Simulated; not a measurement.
# Sr₈Ti₈O₂₃F: geometry relaxation (part 1 of 2)

- system: Sr₈Ti₈O₂₃F (defect cell, 40 atoms in the cell)
- method: DFT, PBEsol, PAW, plane waves

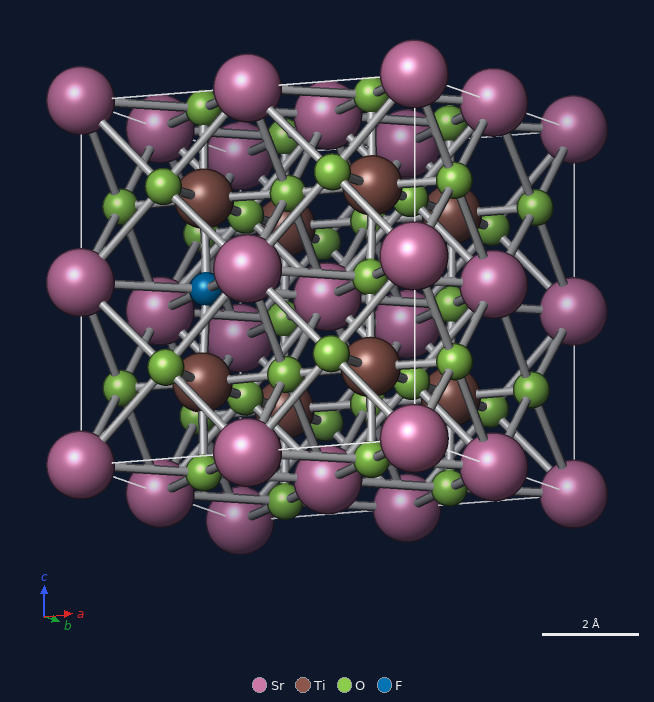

Fig. 1: The input geometry (ball-and-stick view of the cell of the calculation, seen at an oblique angle).

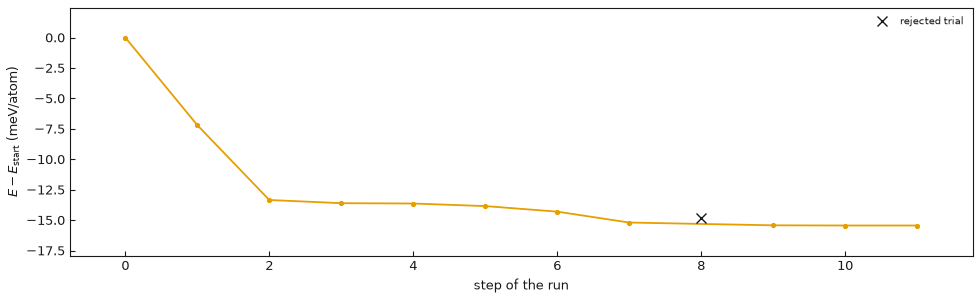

Fig. 2: Progress of the relaxation, step by step (the first geometry is step 0 here and step 1 in the log).

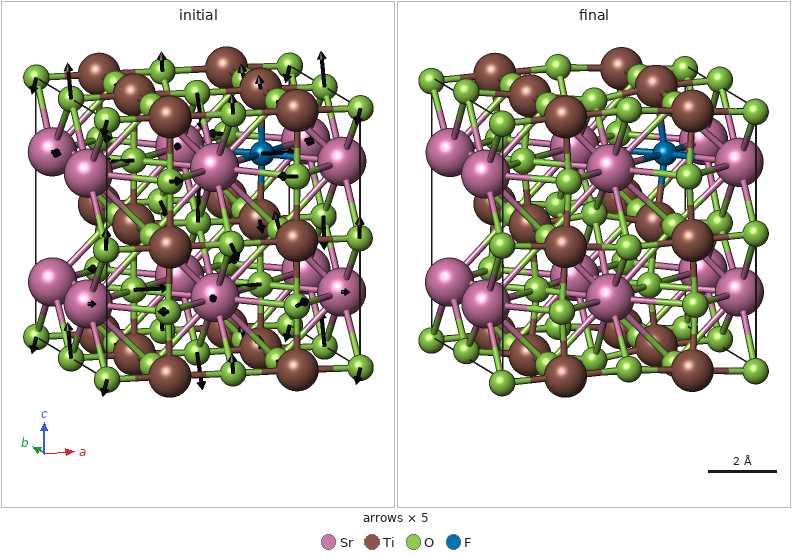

Fig. 3: Before (left) and after (right) the relaxation, at one scale (ball-and-stick view of the cell of the calculation (origin shifted), seen slightly off an axis). The black arrows give the displacements, magnified 5 times. Over 11 geometry steps the energy falls by 15.4 meV per atom. The largest force component goes from 3.2 to 0.014 eV/Å. The line search rejected the trial step at point 8 (counted from 0) and went back. The largest moves, 0.26 Å, are those of O17, O24 and F40. Largest moves by element: O 0.26 Å, F 0.25 Å, Ti 0.09 Å, Sr 0.08 Å. The lattice vectors keep their values. Among the contacts that change: Sr2–F40 2.802 → 3.064 Å, Sr7–O17 2.780 → 3.036 Å, Sr1–O24 2.743 → 2.968 Å, Sr8–O29 2.734 → 2.947 Å. Among the angles that change: Ti9–O24–Ti13 179.3° → 162.3°, Ti10–O25–Ti14 178.0° → 162.7°, Ti9–O17–Ti10 179.3° → 164.8°. (Atoms are counted from 1 in the order of the input.)

The input and output of the run follow.

### Input file
```yaml
crystal:
  lattice:
    - [7.782821, 0.000000, 0.000000]
    - [0.000000, 7.782821, 0.000000]
    - [0.000000, 0.000000, 7.782821]
  atoms:
    - { symbol: Sr, position: [0.999377, 0.998431, 0.000875] }
    - { symbol: Sr, position: [0.997650, 0.999931, 0.501888] }
    - { symbol: Sr, position: [0.998369, 0.499309, 0.999665] }
    - { symbol: Sr, position: [0.999208, 0.497226, 0.499730] }
    - { symbol: Sr, position: [0.498998, 0.999922, 0.999183] }
    - { symbol: Sr, position: [0.499408, 0.999489, 0.503256] }
    - { symbol: Sr, position: [0.498845, 0.503393, 0.001147] }
    - { symbol: Sr, position: [0.497447, 0.502190, 0.503175] }
    - { symbol: Ti, position: [0.245164, 0.248116, 0.247696], spin: 0.333 }
    - { symbol: Ti, position: [0.249351, 0.249976, 0.751970], spin: 0.333 }
    - { symbol: Ti, position: [0.251143, 0.749855, 0.250359] }
    - { symbol: Ti, position: [0.254195, 0.750570, 0.751415] }
    - { symbol: Ti, position: [0.748317, 0.250132, 0.253924] }
    - { symbol: Ti, position: [0.751865, 0.253797, 0.752344] }
    - { symbol: Ti, position: [0.751255, 0.746940, 0.248317] }
    - { symbol: Ti, position: [0.752065, 0.752103, 0.749664] }
    - { symbol: O, position: [0.248590, 0.248455, 0.999829] }
    - { symbol: O, position: [0.252682, 0.750965, 0.997451] }
    - { symbol: O, position: [0.252661, 0.747624, 0.497484] }
    - { symbol: O, position: [0.749734, 0.252483, 0.000482] }
    - { symbol: O, position: [0.748140, 0.249139, 0.500145] }
    - { symbol: O, position: [0.744705, 0.750863, 0.998641] }
    - { symbol: O, position: [0.752221, 0.750140, 0.500596] }
    - { symbol: O, position: [0.001209, 0.248146, 0.249514] }
    - { symbol: O, position: [0.998662, 0.251581, 0.747852] }
    - { symbol: O, position: [0.992528, 0.748024, 0.249345] }
    - { symbol: O, position: [0.001452, 0.752849, 0.749422] }
    - { symbol: O, position: [0.495830, 0.245704, 0.251347] }
    - { symbol: O, position: [0.501314, 0.250504, 0.748212] }
    - { symbol: O, position: [0.501171, 0.754107, 0.247455] }
    - { symbol: O, position: [0.503716, 0.750054, 0.748219] }
    - { symbol: O, position: [0.253911, 0.000020, 0.250904] }
    - { symbol: O, position: [0.246633, 0.999519, 0.747500] }
    - { symbol: O, position: [0.252790, 0.500130, 0.246123] }
    - { symbol: O, position: [0.254140, 0.499604, 0.744734] }
    - { symbol: O, position: [0.750385, 0.998628, 0.251782] }
    - { symbol: O, position: [0.751693, 0.003096, 0.751235] }
    - { symbol: O, position: [0.752205, 0.498844, 0.251851] }
    - { symbol: O, position: [0.747105, 0.500900, 0.754271] }
    - { symbol: F, position: [0.255217, 0.251547, 0.502716], spin: 0.333 }
  symmetry: { detect: false }
kpoints:
  mp_grid: { grid: [1, 1, 1], shift: [0.25, 0.25, 0.25] }
hamiltonian:
  xc: pbesol
magnetization:
  spin_polarized: true
scf:
  occupations: { method: fermi_dirac, width: 0.01 }
relax:
  f_tol: 0.03
  max_steps: 80
  escape_saddle: false
  adjacent_minimum: "off"
output:
  forces: true
  eigenvalues: true
  populations: true
```

Launched with:
```bash
dft run in.yaml --threads 8 --pin off --max-ram 17100MiB --runs-dir r --events-out ev --progress --plain
```

### What the program printed
```
Pseudopotentials: kind: paw
Functional definition: PBEsol
  exchange = pbesol_x
  correlation = pbesol_c
Crystal: 40 atoms, lattice volume = 471.423 Å³
Basis set: ecut = 420 eV, 9171 PW (Γ), exchange–correlation on 108×108×108 points (8 copies of the dense FFT grid, shifted against one another)
Bands: 201, of which v1, the nominal top of the filled ones, is band 161 counted from 1 (160 counted from 0)
Symmetry: 1 space group operations
k-points: 1
Non-local potential: Sr, projectors of the file, l = 0: 3, l = 1: 2, l = 2: 2
Non-local potential: Ti, projectors of the file, l = 0: 3, l = 1: 2, l = 2: 3, l = 3: 1
Non-local potential: O, projectors of the file, l = 0: 2, l = 1: 2, l = 2: 1
Non-local potential: F, projectors of the file, l = 0: 2, l = 1: 2, l = 2: 1
PAW form: soft (Blöchl's): semilocal exchange-correlation on the pseudo side does not see the compensation charge
PAW frozen core: Sr, regenerated for the run's functional, and the local potential with it (the file was generated under x = pbe(κ = 0.804, μ = 0.2195149727645171), c = pbe(β = 0.06672455060314922))
PAW frozen core: Ti, regenerated for the run's functional, and the local potential with it (the file was generated under x = pbe(κ = 0.804, μ = 0.2195149727645171), c = pbe(β = 0.06672455060314922))
PAW frozen core: O, regenerated for the run's functional, and the local potential with it (the file was generated under x = pbe(κ = 0.804, μ = 0.2195149727645171), c = pbe(β = 0.06672455060314922))
PAW frozen core: F, regenerated for the run's functional, and the local potential with it (the file was generated under x = pbe(κ = 0.804, μ = 0.2195149727645171), c = pbe(β = 0.06672455060314922))
PAW one-centre angular grid: Sr, 110 points (default); XC on 64 Gauss nodes
PAW one-centre angular grid: Ti, 590 points (default); XC on 64 Gauss nodes
PAW one-centre angular grid: O, 110 points (default); XC on 64 Gauss nodes
PAW one-centre angular grid: F, 110 points (default); XC on 64 Gauss nodes
Initial density: superposition of atomic densities (chi_scale 0.1, normalization cell, long waves kept (reshape's long-wave potential 0.17 eV rms))
Starting moments: Σ|m| = 0.999 μB on 3 of 40 sites
Initial wavefunctions: pseudopotential atomic-orbital guess
Functional: x = pbesol(κ = 0.804, μ = 0.12345679012345678), c = pbesol(β = 0.046)
SCF iter   1: F=—  HF=-61507.107574 eV  |F-HF|=—  |Δ(HF+E_count)|=         —  Δρ=5.27e-2 (↑5.27e-2 ↓4.43e-2)  dr2=5.36e1  dr2_m=1.70e-1  M=0.108 μB ∫|m|=0.388 μB  β_m=0.30  ethr=3.10e-3  ⟨swp⟩=6.0  Hψ=1792  notcnv=0  defer=17
Mixer restart at iter 1: flushing history
preconditioner: auto → Kerker (q_TF=auto, 2.559 Å⁻¹)  [metal: Δε(μ)=0.004 eV  Ē_g=12.836 eV  σ=0.010 eV  W_gap=0.11  n_scr=146 (ndim 8)  ℏωp=26.5 eV  f_vac=0.000  D(μ)=50.96/eV (n_scr^D=738)]
spin=Collinear: Kerker preconditioning applied to the charge; magnetization (m = ρ↑ − ρ↓) channel mixes plain (no charge-response kernel on spin).
SCF iter   2: F=—  HF=-61501.184855 eV  |F-HF|=—  |Δ(HF+E_count)|=    5.92e0  Δρ=2.63e-2 (↑2.63e-2 ↓2.12e-2)  dr2=2.02e1  dr2_m=1.08e-1  M=0.356 μB ∫|m|=0.552 μB  β_m=0.43  ethr=3.10e-3  ⟨swp⟩=4.0  Hψ=839  notcnv=0  defer=60
SCF iter   3: F=—  HF=-61497.811360 eV  |F-HF|=—  |Δ(HF+E_count)|=    3.37e0  Δρ=1.46e-2 (↑1.46e-2 ↓1.21e-2)  dr2=7.79e0  dr2_m=8.90e-2  M=0.854 μB ∫|m|=0.997 μB  β_m=0.58  ethr=3.10e-3  ⟨swp⟩=5.0  Hψ=739  notcnv=0  defer=66
SCF iter   4: F=—  HF=-61497.356084 eV  |F-HF|=—  |Δ(HF+E_count)|=   4.55e-1  Δρ=1.37e-2 (↑1.37e-2 ↓6.83e-3)  dr2=3.52e0  dr2_m=1.06e-1  M=0.918 μB ∫|m|=1.056 μB  β_m=0.53  ethr=2.43e-3  ⟨swp⟩=4.0  Hψ=690  notcnv=0  defer=64
SCF iter   5: F=—  HF=-61496.983488 eV  |F-HF|=—  |Δ(HF+E_count)|=   3.73e-1  Δρ=7.35e-3 (↑7.35e-3 ↓3.90e-3)  dr2=7.67e-1  dr2_m=4.40e-2  M=0.888 μB ∫|m|=1.057 μB  β_m=0.76  ethr=1.10e-3  ⟨swp⟩=3.0  Hψ=561  notcnv=0  defer=61
SCF iter   6: F=—  HF=-61496.980060 eV  |F-HF|=—  |Δ(HF+E_count)|=   3.43e-3  Δρ=3.72e-3 (↑3.72e-3 ↓2.67e-3)  dr2=3.01e-1  dr2_m=1.07e-2  M=0.999 μB ∫|m|=1.134 μB  β_m=0.82  ethr=2.39e-4  ⟨swp⟩=3.5  Hψ=830  notcnv=0  defer=59
SCF iter   7: F=—  HF=-61496.944042 eV  |F-HF|=—  |Δ(HF+E_count)|=         —  Δρ=2.71e-3 (↑2.71e-3 ↓2.00e-3)  dr2=1.40e-1  dr2_m=5.58e-3  M=1.000 μB ∫|m|=1.176 μB  β_m=0.82  ethr=9.39e-5  ⟨swp⟩=5.0  Hψ=706  notcnv=0  defer=59
Mixer restart at iter 7: flushing history
SCF iter   8: F=—  HF=-61496.946936 eV  |F-HF|=—  |Δ(HF+E_count)|=   2.89e-3  Δρ=3.11e-3 (↑3.11e-3 ↓1.94e-3)  dr2=1.57e-1  dr2_m=3.90e-3  M=1.000 μB ∫|m|=1.179 μB  β_m=0.64  ethr=4.36e-5  ⟨swp⟩=3.5  Hψ=791  notcnv=0  defer=63
SCF iter   9: F=—  HF=-61496.930739 eV  |F-HF|=—  |Δ(HF+E_count)|=   1.62e-2  Δρ=1.06e-3 (↑1.06e-3 ↓5.67e-4)  dr2=4.31e-2  dr2_m=9.28e-4  M=1.000 μB ∫|m|=1.184 μB  β_m=0.82  ethr=4.36e-5  ⟨swp⟩=3.0  Hψ=740  notcnv=0  defer=63
SCF iter  10: F=—  HF=-61496.927459 eV  |F-HF|=—  |Δ(HF+E_count)|=   3.28e-3  Δρ=1.41e-3 (↑1.41e-3 ↓7.60e-4)  dr2=3.14e-2  dr2_m=1.24e-3  M=1.000 μB ∫|m|=1.188 μB  β_m=0.63  ethr=1.34e-5  ⟨swp⟩=3.0  Hψ=555  notcnv=0  defer=63
SCF iter  11: F=—  HF=-61496.922113 eV  |F-HF|=—  |Δ(HF+E_count)|=   5.35e-3  Δρ=4.97e-4 (↑4.97e-4 ↓2.40e-4)  dr2=4.98e-3  dr2_m=2.71e-4  M=1.000 μB ∫|m|=1.193 μB  β_m=0.81  ethr=9.78e-6  ⟨swp⟩=2.5  Hψ=615  notcnv=0  defer=63
SCF iter  12: F=—  HF=-61496.925479 eV  |F-HF|=—  |Δ(HF+E_count)|=   3.37e-3  Δρ=3.50e-4 (↑3.50e-4 ↓2.11e-4)  dr2=1.80e-3  dr2_m=5.85e-5  M=1.000 μB ∫|m|=1.191 μB  β_m=0.78  ethr=1.55e-6  ⟨swp⟩=2.5  Hψ=801  notcnv=0  defer=63
SCF iter  13: F=—  HF=-61496.925221 eV  |F-HF|=—  |Δ(HF+E_count)|=   2.57e-4  Δρ=1.18e-4 (↑1.18e-4 ↓1.04e-4)  dr2=3.59e-4  dr2_m=6.29e-6  M=1.000 μB ∫|m|=1.190 μB  β_m=0.74  ethr=5.61e-7  ⟨swp⟩=2.0  Hψ=557  notcnv=0  defer=63
SCF iter  14: F=—  HF=-61496.925179 eV  |F-HF|=—  |Δ(HF+E_count)|=   4.16e-5  Δρ=7.74e-5 (↑7.74e-5 ↓3.78e-5)  dr2=1.47e-4  dr2_m=4.55e-6  M=1.000 μB ∫|m|=1.189 μB  β_m=0.80  ethr=1.12e-7  ⟨swp⟩=2.0  Hψ=539  notcnv=0  defer=63
SCF iter  15: F=—  HF=-61496.925171 eV  |F-HF|=—  |Δ(HF+E_count)|=   8.00e-6  Δρ=5.18e-5 (↑5.18e-5 ↓3.93e-5)  dr2=5.40e-5  dr2_m=1.17e-6  M=1.000 μB ∫|m|=1.189 μB  β_m=0.74  ethr=4.57e-8  ⟨swp⟩=2.0  Hψ=528  notcnv=0  defer=63
SCF iter  16: F=—  HF=-61496.925164 eV  |F-HF|=—  |Δ(HF+E_count)|=   7.69e-6  Δρ=2.50e-5 (↑2.50e-5 ↓1.58e-5)  dr2=1.38e-5  dr2_m=5.08e-7  M=1.000 μB ∫|m|=1.189 μB  β_m=0.87  ethr=1.68e-8  ⟨swp⟩=2.0  Hψ=540  notcnv=0  defer=63
SCF iter  17: F=—  HF=-61496.925163 eV  |F-HF|=—  |Δ(HF+E_count)|=   3.79e-7  Δρ=1.61e-5 (↑1.61e-5 ↓1.20e-5)  dr2=7.71e-6  dr2_m=1.40e-7  M=1.000 μB ∫|m|=1.189 μB  β_m=0.93  ethr=4.31e-9  ⟨swp⟩=15.0  Hψ=2556  notcnv=0
SCF iter  18: F=—  HF=-61496.925162 eV  |F-HF|=—  |Δ(HF+E_count)|=   8.79e-7  Δρ=2.33e-5 (↑2.33e-5 ↓6.60e-6)  dr2=5.90e-6  dr2_m=4.68e-7  M=1.000 μB ∫|m|=1.189 μB  β_m=0.80  ethr=2.40e-9  ⟨swp⟩=5.0  Hψ=1157  notcnv=0
SCF iter  19: F=-61496.925161 eV  HF=-61496.925162 eV  |F-HF|=6.54e-7  |Δ(HF+E_count)|=   4.13e-7  Δρ=8.78e-6 (↑8.78e-6 ↓4.33e-6)  dr2=7.80e-7  dr2_m=5.88e-8  M=1.000 μB ∫|m|=1.189 μB  ethr=1.84e-9  ⟨swp⟩=3.5  Hψ=956  notcnv=0
SCF 1 converged in 19 iterations: F = -61496.925161 eV  dr2 = 7.80e-7
relax step   1: F+E_penalty+E_count = -61496.92516142 eV  Δ(F+E_penalty+E_count) = +0.000e0 eV  max|allowed force component| = 3.244e0 eV/Å  Δτ_max = 0.0000 Å  (19 SCF iters, dr2 threshold 2.25e-5 eV, accepted)
Initial density: handed on by an earlier stage of this run
Starting moments: Σ|m| = 0.999 μB on 3 of 40 sites; this step starts from the density that it was given
Initial wavefunctions: those handed on with the density
preconditioner: auto → Resta (q_TF=auto, 2.559 Å⁻¹)  ε∞=5.5  [insulator: Δε(μ)=0.048 eV  Ē_g=12.460 eV  σ=0.010 eV  W_gap=0.83  n_scr=146 (ndim 8)  ℏωp=26.5 eV  f_vac=0.001  D(μ)=16.38/eV (n_scr^D=122)  ε∞_Penn≈5.5]
spin=Collinear: Resta preconditioning applied to the charge; magnetization (m = ρ↑ − ρ↓) channel mixes plain (no charge-response kernel on spin).
relax step   2: F+E_penalty+E_count = -61497.21293174 eV  Δ(F+E_penalty+E_count) = -2.878e-1 eV  max|allowed force component| = 1.033e0 eV/Å  Δτ_max = 0.1949 Å  (12 SCF iters, dr2 threshold 1.00e-4 eV, accepted)
preconditioner: auto → Resta (q_TF=auto, 2.559 Å⁻¹)  ε∞=5.5  [insulator: Δε(μ)=0.081 eV  Ē_g=12.540 eV  σ=0.010 eV  W_gap=0.97  n_scr=146 (ndim 8)  ℏωp=26.5 eV  f_vac=0.000  D(μ)=3.37/eV (n_scr^D=6)  ε∞_Penn≈5.5]
spin=Collinear: Resta preconditioning applied to the charge; magnetization (m = ρ↑ − ρ↓) channel mixes plain (no charge-response kernel on spin).
relax step   3: F+E_penalty+E_count = -61497.45888402 eV  Δ(F+E_penalty+E_count) = -2.460e-1 eV  max|allowed force component| = 5.091e-1 eV/Å  Δτ_max = 0.1499 Å  (9 SCF iters, dr2 threshold 6.67e-5 eV, accepted)
preconditioner: auto → Resta (q_TF=auto, 2.559 Å⁻¹)  ε∞=5.5  [insulator: Δε(μ)=0.112 eV  Ē_g=12.497 eV  σ=0.010 eV  W_gap=0.99  n_scr=146 (ndim 8)  ℏωp=26.5 eV  f_vac=0.000  D(μ)=0.74/eV (n_scr^D=0)  ε∞_Penn≈5.5]
spin=Collinear: Resta preconditioning applied to the charge; magnetization (m = ρ↑ − ρ↓) channel mixes plain (no charge-response kernel on spin).
relax step   4: F+E_penalty+E_count = -61497.46940977 eV  Δ(F+E_penalty+E_count) = -1.053e-2 eV  max|allowed force component| = 3.893e-2 eV/Å  Δτ_max = 0.0146 Å  (10 SCF iters, dr2 threshold 2.63e-5 eV, accepted)
preconditioner: auto → Resta (q_TF=auto, 2.559 Å⁻¹)  ε∞=5.5  [insulator: Δε(μ)=0.114 eV  Ē_g=12.500 eV  σ=0.010 eV  W_gap=0.99  n_scr=146 (ndim 8)  ℏωp=26.5 eV  f_vac=0.000  D(μ)=0.69/eV (n_scr^D=0)  ε∞_Penn≈5.5]
spin=Collinear: Resta preconditioning applied to the charge; magnetization (m = ρ↑ − ρ↓) channel mixes plain (no charge-response kernel on spin).
relax step   5: F+E_penalty+E_count = -61497.47049637 eV  Δ(F+E_penalty+E_count) = -1.087e-3 eV  max|allowed force component| = 3.655e-2 eV/Å  Δτ_max = 0.0083 Å  (11 SCF iters, accepted)
preconditioner: auto → Resta (q_TF=auto, 2.559 Å⁻¹)  ε∞=5.5  [insulator: Δε(μ)=0.120 eV  Ē_g=12.482 eV  σ=0.010 eV  W_gap=1.00  n_scr=146 (ndim 8)  ℏωp=26.5 eV  f_vac=0.000  D(μ)=0.51/eV (n_scr^D=0)  ε∞_Penn≈5.5]
spin=Collinear: Resta preconditioning applied to the charge; magnetization (m = ρ↑ − ρ↓) channel mixes plain (no charge-response kernel on spin).
relax step   6: F+E_penalty+E_count = -61497.47894164 eV  Δ(F+E_penalty+E_count) = -8.445e-3 eV  max|allowed force component| = 2.287e-1 eV/Å  Δτ_max = 0.1951 Å  (15 SCF iters, accepted)
preconditioner: auto → Resta (q_TF=auto, 2.559 Å⁻¹)  ε∞=5.5  [insulator: Δε(μ)=0.120 eV  Ē_g=12.481 eV  σ=0.010 eV  W_gap=1.00  n_scr=146 (ndim 8)  ℏωp=26.5 eV  f_vac=0.000  D(μ)=0.50/eV (n_scr^D=0)  ε∞_Penn≈5.5]
spin=Collinear: Resta preconditioning applied to the charge; magnetization (m = ρ↑ − ρ↓) channel mixes plain (no charge-response kernel on spin).
relax step   7: F+E_penalty+E_count = -61497.49716116 eV  Δ(F+E_penalty+E_count) = -1.822e-2 eV  max|allowed force component| = 1.181e-1 eV/Å  Δτ_max = 0.0272 Å  (10 SCF iters, dr2 threshold 4.61e-5 eV, accepted)
preconditioner: auto → Resta (q_TF=auto, 2.559 Å⁻¹)  ε∞=5.5  [insulator: Δε(μ)=0.115 eV  Ē_g=12.457 eV  σ=0.010 eV  W_gap=0.99  n_scr=146 (ndim 8)  ℏωp=26.5 eV  f_vac=0.000  D(μ)=0.65/eV (n_scr^D=0)  ε∞_Penn≈5.5]
spin=Collinear: Resta preconditioning applied to the charge; magnetization (m = ρ↑ − ρ↓) channel mixes plain (no charge-response kernel on spin).
relax step   8: F+E_penalty+E_count = -61497.53298469 eV  Δ(F+E_penalty+E_count) = -3.582e-2 eV  max|allowed force component| = 7.413e-2 eV/Å  Δτ_max = 0.1041 Å  (14 SCF iters, dr2 threshold 3.71e-6 eV, accepted)
preconditioner: auto → Resta (q_TF=auto, 2.559 Å⁻¹)  ε∞=5.6  [insulator: Δε(μ)=0.098 eV  Ē_g=12.439 eV  σ=0.010 eV  W_gap=0.99  n_scr=146 (ndim 8)  ℏωp=26.5 eV  f_vac=0.000  D(μ)=1.47/eV (n_scr^D=0)  ε∞_Penn≈5.6]
spin=Collinear: Resta preconditioning applied to the charge; magnetization (m = ρ↑ − ρ↓) channel mixes plain (no charge-response kernel on spin).
relax step   9: F+E_penalty+E_count = -61497.51934847 eV  Δ(F+E_penalty+E_count) = +1.364e-2 eV  max|allowed force component| = 1.671e-1 eV/Å  Δτ_max = 0.0866 Å  (14 SCF iters, dr2 threshold 1.46e-6 eV, rejected (line search))
preconditioner: auto → Resta (q_TF=auto, 2.559 Å⁻¹)  ε∞=5.6  [insulator: Δε(μ)=0.116 eV  Ē_g=12.425 eV  σ=0.010 eV  W_gap=0.99  n_scr=146 (ndim 8)  ℏωp=26.5 eV  f_vac=0.000  D(μ)=0.66/eV (n_scr^D=0)  ε∞_Penn≈5.6]
spin=Collinear: Resta preconditioning applied to the charge; magnetization (m = ρ↑ − ρ↓) channel mixes plain (no charge-response kernel on spin).
```

Timing: a run of the PBEsol relaxation behind this (40 atoms in its input) took 12 s of wall time on one NVIDIA GB200 GPU, with 8 threads of Arm Neoverse V2. The host was shared with other jobs. The program was a development build.
